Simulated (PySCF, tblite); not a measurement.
# C₈H₁₁BGe: geometry, infrared bands and NMR shifts

What infrared bands and NMR shifts should C₈H₁₁BGe (`B/C1=[CH]/[GeH2]/[CH]=C\C=C/C1=C`) show?

The runs use tblite 0.8.0 and PySCF 2.14.0, with density-fitted response routines of our own; the level of theory stands in each step. All values are computed, except where a source is named. Atoms are numbered from 0 throughout.

**1. The molecule as given**

21 atoms, charge 0, multiplicity 1; geometry from: force field or distance geometry start.

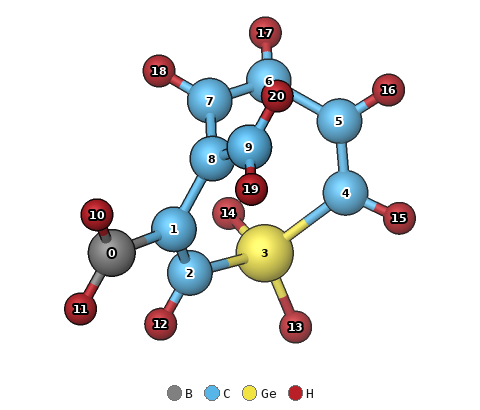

As it starts; boron grey, carbon blue, germanium yellow, hydrogen red, atoms numbered.

**2. Geometry optimisation with GFN2-xTB**

What the job is given:

```
{"job": {"kind": "relax", "xc": "GFN2-xTB", "basis": "xTB"}, "charge": 0, "multiplicity": 1}
B      2.334200     1.801900     0.828000
C      1.097900     1.041900     0.191700
C      0.466000     1.576100    -0.839300
Ge    -1.071400     0.793600    -1.734100
C     -2.161100    -0.331400    -0.573300
C     -1.782000    -1.536400    -0.148900
C     -0.433100    -2.091300    -0.393600
C      0.697700    -1.469800    -0.010600
C      0.693100    -0.249500     0.803900
C      0.327400    -0.309300     2.094100
H      2.905300     1.342500     1.746400
H      2.677500     2.837700     0.386400
H      0.790700     2.523200    -1.247700
H     -1.945800     1.930500    -2.291100
H     -0.574500    -0.062400    -2.914100
H     -3.171300     0.005000    -0.362900
H     -2.501200    -2.157500     0.361700
H     -0.364000    -3.063800    -0.876900
H      1.645700    -1.904400    -0.278800
H      0.326000     0.582400     2.714500
H      0.034100    -1.242100     2.544000
```

Started as:

```console
$ OMP_NUM_THREADS=1 python probes_run.py task.json out
```

This one command runs all jobs of the session in turn.

The log of the run:

```text
step      E/eV     max force
  0    -700.76707    2.006
  1    -700.81703    1.046
  2    -700.84074    0.351
  3    -700.85299    0.295
  4    -700.86178    0.288
  5    -700.86858    0.290
  6    -700.87359    0.148
  7    -700.87639    0.148
  8    -700.87880    0.133
  9    -700.88139    0.186
 10    -700.88363    0.142
 11    -700.88512    0.107
 12    -700.88619    0.075
 13    -700.88747    0.110
 14    -700.88920    0.138
 15    -700.89089    0.103
 16    -700.89217    0.076
 17    -700.89314    0.067
 18    -700.89406    0.078
 19    -700.89481    0.063
 20    -700.89528    0.055
 21    -700.89556    0.036
 22    -700.89585    0.047
 23    -700.89619    0.044
 24    -700.89645    0.035
 25    -700.89663    0.030
 26    -700.89679    0.028
 27    -700.89698    0.035
 28    -700.89719    0.030
 29    -700.89737    0.033
 30    -700.89751    0.034
 31    -700.89763    0.028
 32    -700.89776    0.031
 33    -700.89790    0.031
 34    -700.89803    0.026
 35    -700.89817    0.035
 36    -700.89832    0.037
 37    -700.89849    0.034
 38    -700.89867    0.027
 39    -700.89883    0.035
 40    -700.89899    0.038
 41    -700.89917    0.035
 42    -700.89938    0.036
 43    -700.89963    0.044
 44    -700.89988    0.037
 45    -700.90010    0.034
 46    -700.90029    0.030
 47    -700.90049    0.047
 48    -700.90069    0.047
 49    -700.90088    0.036
 50    -700.90103    0.035
 51    -700.90117    0.027
 52    -700.90131    0.036
 53    -700.90145    0.027
 54    -700.90160    0.038
 55    -700.90175    0.038
 56    -700.90191    0.039
 57    -700.90207    0.037
 58    -700.90219    0.020
 59    -700.90231    0.030
 60    -700.90245    0.037
 61    -700.90261    0.049
 62    -700.90276    0.037
 63    -700.90285    0.018
 64    -700.90290    0.016
 65    -700.90296    0.023
 66    -700.90304    0.030
 67    -700.90311    0.022
 68    -700.90316    0.018
 69    -700.90321    0.015
 70    -700.90325    0.020
 71    -700.90330    0.018
 72    -700.90335    0.020
 73    -700.90340    0.021
 74    -700.90345    0.024
 75    -700.90351    0.032
 76    -700.90359    0.029
 77    -700.90365    0.016
 78    -700.90369    0.015
 79    -700.90373    0.021
 80    -700.90379    0.027
 81    -700.90384    0.021
 82    -700.90387    0.009
```

The steps of the relaxation: (not every step is listed)

```csv
step,energy from step 0 (eV),largest force (eV/Å)
0,0.0000,2.0055
1,-0.0500,1.0465
2,-0.0737,0.3509
3,-0.0859,0.2948
4,-0.0947,0.2877
5,-0.1015,0.2897
6,-0.1065,0.1480
7,-0.1093,0.1484
8,-0.1117,0.1330
14,-0.1221,0.1384
20,-0.1282,0.0555
26,-0.1297,0.0281
32,-0.1307,0.0308
38,-0.1316,0.0272
44,-0.1328,0.0368
50,-0.1340,0.0351
56,-0.1348,0.0390
62,-0.1357,0.0371
68,-0.1361,0.0180
74,-0.1364,0.0242
77,-0.1366,0.0156
78,-0.1366,0.0149
79,-0.1367,0.0212
80,-0.1367,0.0269
81,-0.1368,0.0211
82,-0.1368,0.0092
```

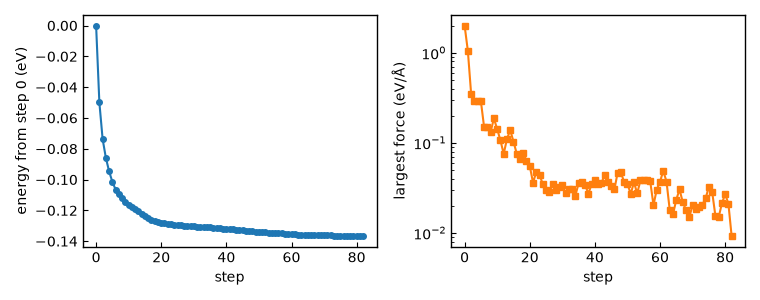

Energy and largest force along the relaxation.

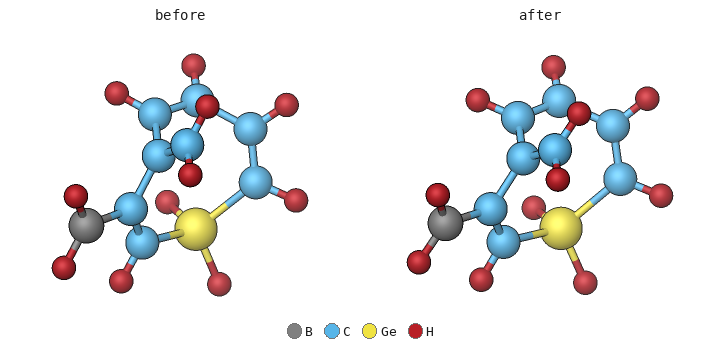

Before and after, at one scale.

Distances of close pairs at the start and the end, largest changes first:

```csv
bond,before (Å),after (Å),change (Å)
B0–C1,1.585,1.547,-0.038
Ge3–H14,1.540,1.508,-0.032
Ge3–H13,1.539,1.509,-0.030
C1–C2,1.322,1.344,+0.023
C5–C6,1.479,1.457,-0.022
C2–Ge3,1.943,1.959,+0.016
C8–C9,1.342,1.327,-0.015
C6–C7,1.346,1.332,-0.014
```

The final coordinates are the input of the step that follows.

**3. Infrared spectrum with GFN2-xTB**

What the job is given:

```
{"job": {"kind": "ir", "xc": "GFN2-xTB", "basis": "xTB"}, "charge": 0, "multiplicity": 1}
B      2.436871     1.746183     0.805957
C      1.188007     1.054945     0.209545
C      0.515200     1.557637    -0.840341
Ge    -1.095801     0.780881    -1.640393
C     -2.184755    -0.425836    -0.557436
C     -1.759701    -1.619833    -0.152494
C     -0.399487    -2.081088    -0.396001
C      0.682406    -1.394728    -0.030690
C      0.654061    -0.192324     0.815451
C      0.189040    -0.219423     2.058182
H      2.944479     1.315463     1.767246
H      2.870812     2.699361     0.285533
H      0.864157     2.482133    -1.284129
H     -1.968486     1.920926    -2.105180
H     -0.670827     0.063160    -2.897149
H     -3.200482    -0.122013    -0.339892
H     -2.426671    -2.315624     0.347096
H     -0.299054    -3.029339    -0.910819
H      1.671498    -1.742460    -0.305240
H      0.192508     0.659578     2.680451
H     -0.212694    -1.120657     2.489833
```

The log of the run:

```text
mode    cm-1     km/mol
  1      51.5      0.10
  2      89.0      0.40
  3     111.8      0.38
  4     156.2      2.10
  5     172.3      0.61
  6     181.8      1.18
  7     229.5      0.29
  8     242.4      0.72
  9     260.5      1.32
 10     336.4      4.64
 11     373.5     15.06
 12     409.3     42.43
 13     496.3      2.48
 14     521.6     23.69
 15     528.8     17.44
 16     592.6      3.70
 17     618.5     19.27
 18     658.2     39.16
 19     691.4     62.80
 20     701.0     43.87
 21     728.2    186.96
 22     742.3     12.40
 23     790.3     59.14
 24     804.4     14.75
 25     825.6     45.72
 26     829.8     56.63
 27     843.5    236.69
 28     865.8      7.06
 29     881.1     25.40
 30     890.3      2.06
 31     918.3      0.53
 32     940.6      1.45
 33    1011.6      2.96
 34    1056.5     18.15
 35    1154.8      4.19
 36    1166.3      4.48
 37    1184.8      0.58
 38    1202.4     88.59
 39    1277.7     27.19
 40    1294.2     19.05
 41    1352.3      0.11
 42    1406.3      0.88
 43    1573.3     66.71
 44    1633.4     15.83
 45    1658.2      1.52
 46    1684.8      6.22
 47    1919.6    366.36
 48    1975.7    468.02
 49    2637.3    152.79
 50    2672.8    125.31
 51    3001.2     39.19
 52    3016.4     38.72
 53    3024.3      9.65
 54    3032.0     63.55
 55    3037.7     58.11
 56    3099.8     20.73
 57    3125.3     33.91
```

The strongest bands and the atoms that carry them (share of the mass-weighted mode):

```csv
cm⁻¹,km/mol,atoms
728,187.0,"H13 20 %, H14 12 %"
844,236.7,"H13 49 %, H14 45 %"
1202,88.6,"H11 34 %, H10 31 %, B0 20 %, H12 10 %"
1573,66.7,"C1 54 %, C2 43 %"
1920,366.4,"H14 53 %, H13 46 %"
1976,468.0,"H13 53 %, H14 46 %"
2637,152.8,"H11 55 %, H10 41 %"
2673,125.3,"H10 51 %, H11 37 %, B0 11 %"
```

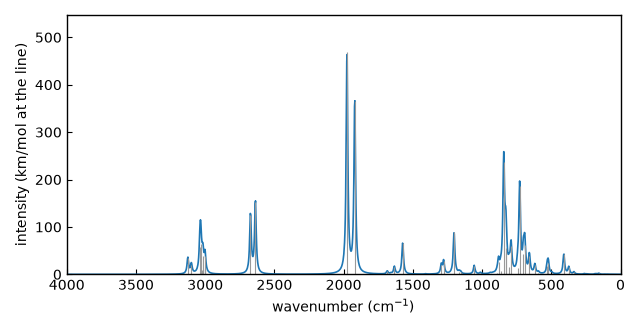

The infrared spectrum from these modes, unscaled. Lines are broadened to a width of 14 cm⁻¹ (Lorentzian).

**4. Nuclear shieldings: PBE0/pcSseg-1**

Same as in step 3 but for these lines:

```diff
@@ -1,2 +1,2 @@
-{"job": {"kind": "ir", "xc": "GFN2-xTB", "basis": "xTB"}, "charge": 0, "multiplicity": 1}
+{"job": {"kind": "nmr", "xc": "PBE0", "basis": "pcSseg-1"}, "charge": 0, "multiplicity": 1}
 B      2.436871     1.746183     0.805957
```

Method: GIAO PBE0/pcSseg-1 NMR shielding, non-relativistic, gas phase.

The log of the run:

```text
coarse grid: 81232 points
cycle   1  E = -2412.1768743684  dE =  7.040e-01  |g| = 9.302e-01  |ddm| = 4.450e+00
cycle   2  E = -2412.1525501675  dE =  2.432e-02  |g| = 9.494e-01  |ddm| = 1.196e+00
cycle   3  E = -2412.2613830332  dE = -1.088e-01  |g| = 1.240e-01  |ddm| = 7.675e-01
cycle   4  E = -2412.2632002941  dE = -1.817e-03  |g| = 8.251e-02  |ddm| = 1.774e-01
cycle   5  E = -2412.2649316413  dE = -1.731e-03  |g| = 1.061e-02  |ddm| = 7.419e-02
cycle   6  E = -2412.2649583618  dE = -2.672e-05  |g| = 4.032e-03  |ddm| = 1.519e-02
cycle   7  E = -2412.2649622104  dE = -3.849e-06  |g| = 1.616e-03  |ddm| = 5.662e-03
final grid: 173008 points
cycle   8  E = -2412.2649082170  dE =  1.522e-06  |g| = 2.972e-03  |ddm| = 5.578e-03
cycle   9  E = -2412.2649017514  dE =  6.466e-06  |g| = 5.780e-03  |ddm| = 8.151e-03
cycle  10  E = -2412.2649105040  dE = -8.753e-06  |g| = 2.681e-04  |ddm| = 5.486e-03
cycle  11  E = -2412.2649105218  dE = -1.776e-08  |g| = 5.841e-05  |ddm| = 2.984e-04
cycle  12  E = -2412.2649105226  dE = -8.517e-10  |g| = 1.121e-05  |ddm| = 5.805e-05
converged SCF energy = -2412.2649105226

GIAO shielding tensors (ppm)
atom      isotropic    diamagn.    paramagn.     s11        s22        s33       span
  0 B       26.444     192.058    -165.615    -29.151     -5.072    113.553    142.703
  1 C       11.148     254.023    -242.875   -110.873    -19.588    163.906    274.779
  2 C        6.196     259.223    -253.026   -116.498    -27.306    162.392    278.890
  3 Ge    1525.657    2752.614   -1226.956   1402.722   1532.064   1642.186    239.464
  4 C       57.394     258.767    -201.373    -35.198     49.765    157.614    192.812
  5 C       31.926     255.798    -223.871    -94.760     40.653    149.885    244.644
  6 C       44.527     256.892    -212.365    -62.383     46.785    149.179    211.562
  7 C       44.044     255.842    -211.798    -53.040     41.090    144.082    197.122
  8 C       26.778     262.846    -236.069    -93.253     37.338    136.249    229.502
  9 C       63.093     252.611    -189.517    -33.952     70.280    152.952    186.905
 10 H       24.729      30.114      -5.385     18.682     27.086     28.419      9.737
 11 H       24.870      29.698      -4.829     19.267     27.334     28.008      8.741
 12 H       23.544      32.326      -8.782     18.981     23.888     27.762      8.780
 13 H       27.355      28.556      -1.201     20.435     22.605     39.027     18.592
 14 H       27.212      28.449      -1.237     20.849     22.399     38.387     17.537
 15 H       26.048      30.791      -4.743     23.417     26.509     28.217      4.800
 16 H       24.340      29.987      -5.647     22.182     23.864     26.973      4.792
 17 H       24.998      30.701      -5.702     23.124     25.437     26.434      3.310
 18 H       25.368      31.835      -6.468     23.493     26.227     26.383      2.891
 19 H       26.587      32.393      -5.806     23.070     26.255     30.436      7.366
 20 H       26.507      32.233      -5.726     22.685     25.625     31.210      8.525
```

It took 2.9 min on 1 thread of Arm Neoverse N1, shared host; peak memory 1.1 GiB.

The references, computed at this level on geometries of the same kind, shield at (ppm): ¹H TMS 31.72, ¹³C TMS 186.9, ¹¹B BF3·OEt2 100.1, ⁷³Ge GeMe4 1331. Their shielding less the atom's gives the shift. The references are single molecules in the gas phase. Atoms listed in one row are averaged.

```csv
atoms,environment,σ (ppm),δ (ppm)
C2,alkene CH,6.2,180.7
C1,fully substituted alkene carbon,11.1,175.8
C8,fully substituted alkene carbon,26.8,160.1
C5,alkene CH,31.9,155.0
C7,alkene CH,44.0,142.9
C6,alkene CH,44.5,142.4
C4,alkene CH,57.4,129.5
C9,terminal =CH2 carbon,63.1,123.8
H12,hydrogen on an alkene CH,23.54,8.17
H16,hydrogen on an alkene CH,24.34,7.38
"H10, H11",hydrogen on a boron bonded to C,24.80,6.92
H17,hydrogen on an alkene CH,25.00,6.72
H18,hydrogen on an alkene CH,25.37,6.35
H15,hydrogen on an alkene CH,26.05,5.67
H20,hydrogen on a terminal =CH2 carbon,26.51,5.21
H19,hydrogen on a terminal =CH2 carbon,26.59,5.13
"H13, H14","hydrogen on a germanium bonded to 2 C, in a 8-membered ring",27.28,4.43
B0,"boron bonded to C, 2 H",26.4,73.6
Ge3,"germanium bonded to 2 C, 2 H, in a 8-membered ring",1526,-195
```

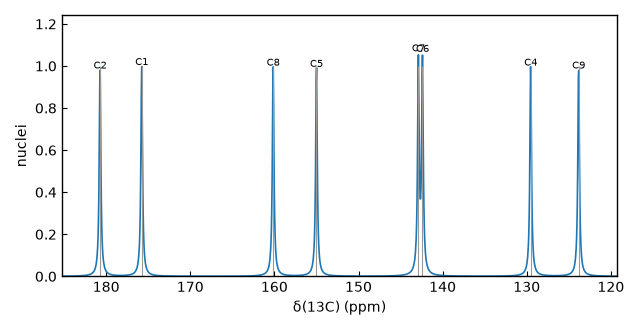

¹³C lines at the computed shifts, without couplings. Lines are broadened to a width of 0.23 ppm (Lorentzian).

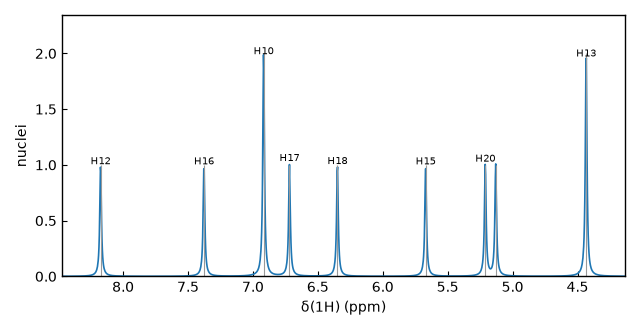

¹H lines at the computed shifts, without couplings. Lines are broadened to a width of 0.01 ppm (Lorentzian).

The run also stored atomic charges by several schemes (e):

```csv
atoms,Mulliken,IAO,Hirshfeld,ESP fit
B0,0.25,0.01,0.13,0.28
C1,-0.24,-0.12,-0.07,-0.08
C2,-0.33,-0.30,-0.09,-0.24
Ge3,0.61,0.61,0.32,0.40
C4,-0.43,-0.39,-0.13,-0.28
C5,-0.04,-0.12,-0.04,-0.20
C6,-0.13,-0.16,-0.04,0.04
C7,-0.03,-0.15,-0.03,-0.48
C8,-0.37,0.01,0.00,0.38
C9,0.00,-0.31,-0.10,-0.59
```

IAO charges:

B0 0.01; C1 -0.12; C2 -0.30; Ge3 0.61; C4 -0.39; C5 -0.12; C6 -0.16; C7 -0.15; C8 0.01; C9 -0.31; H10 0.01; H11 0.01; H12 0.16; H13 -0.09; H14 -0.09; H15 0.16; H16 0.15; H17 0.16; H18 0.16; H19 0.15; H20 0.15

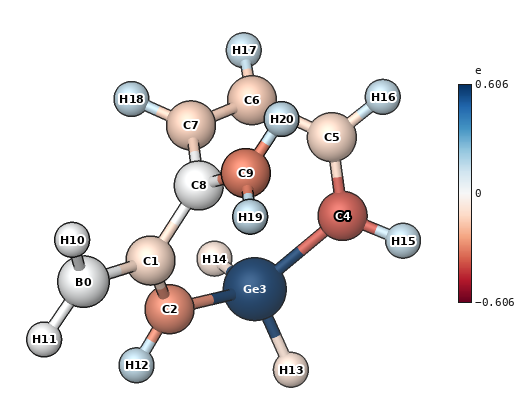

IAO charges, as colours on the atoms.

Mayer bond orders: B0–C1 1.03, C1–C2 1.75, C2–Ge3 0.84, Ge3–C4 0.89, C4–C5 1.85, C5–C6 1.07, C6–C7 1.87, C7–C8 1.04, C8–C9 1.98, C8–C1 1.00.

Ring of atoms C1, C2, Ge3, C4, C5, C6, C7, C8: NICS(0) -2.5, NICS(1) -4.0, NICS(1)zz 0.7 ppm (means of both faces).

Orbitals, density, ELF and potential are computed afterwards from the orbital file.

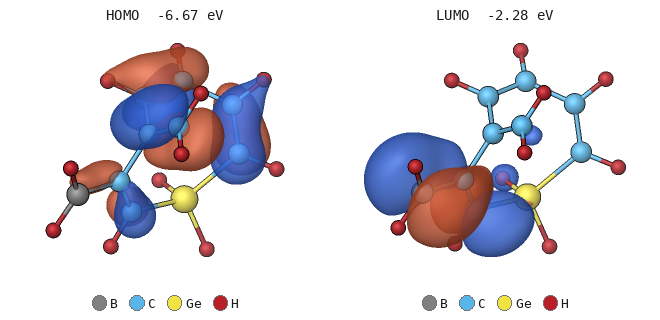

PBE0/pcSseg-1 orbitals near the gap, drawn at the value that encloses 70 % of each; the two colours are the two signs.

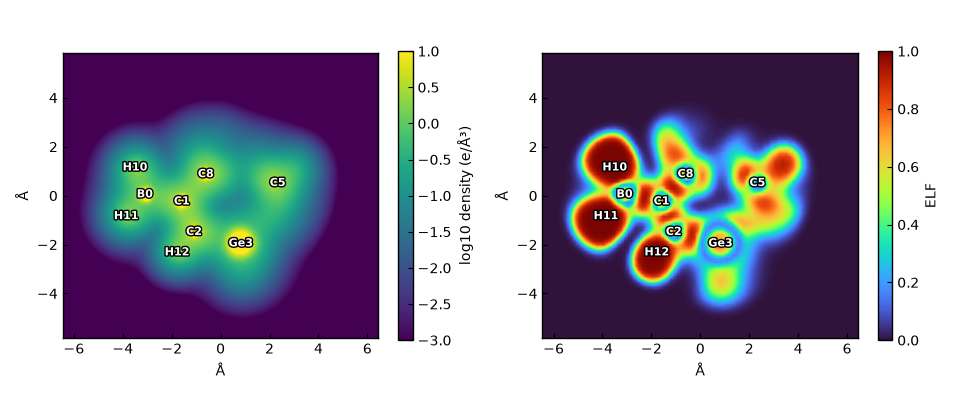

Density (left) and ELF (right) in a plane through or near 9 of the atoms.

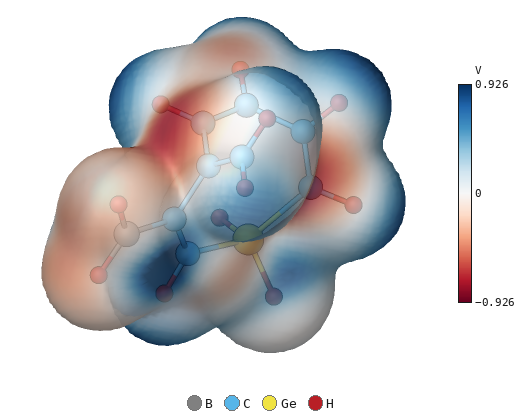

The potential that a unit positive charge feels on the 0.002 e/bohr³ surface, from -0.66 V near C9 to 0.93 V near B0.

**5. Summary of results**

| quantity | value |
| --- | --- |
| strongest single infrared mode (GFN2-xTB) | 1976 cm⁻¹, 468 km/mol |
| zero-point energy (GFN2-xTB) | 95.3 kcal/mol |
| ¹³C shifts against TMS (PBE0/pcSseg-1) | 180.7, 175.8, 160.1, 155.0, 142.9, 142.4, 129.5, 123.8 ppm |
| ¹H shifts against TMS (PBE0/pcSseg-1, means over atoms taken as alike) | 8.17, 7.38, 6.92, 6.72, 6.35, 5.67, 5.21, 5.13, 4.43 ppm |
| ¹¹B shifts against BF3·OEt2 (PBE0/pcSseg-1) | 73.6 ppm |
| ⁷³Ge shifts against GeMe4 (PBE0/pcSseg-1) | -195 ppm |
| surface potential, least and greatest | -0.66 V and 0.93 V |

What this shows: Relaxing lowered the energy by 0.137 eV in 82 steps; the close pair that moved most is B0–C1, from 1.585 to 1.547 Å. All 57 modes are real, so the xTB geometry is a minimum. The strongest single mode, at 1976 cm⁻¹, moves mainly H13 and H14. Unscaled tight-binding wavenumbers are off by several per cent, some by more. Its intensities can rank the bands wrongly. By nearest atom (PBE0/pcSseg-1), the HOMO sits on C9 21 %; C4, C8 about 13 % each and the LUMO on B0 33 %; C2 26 %. Spin-orbit coupling is left out, which matters for shieldings and couplings at and beside the heavy atoms.
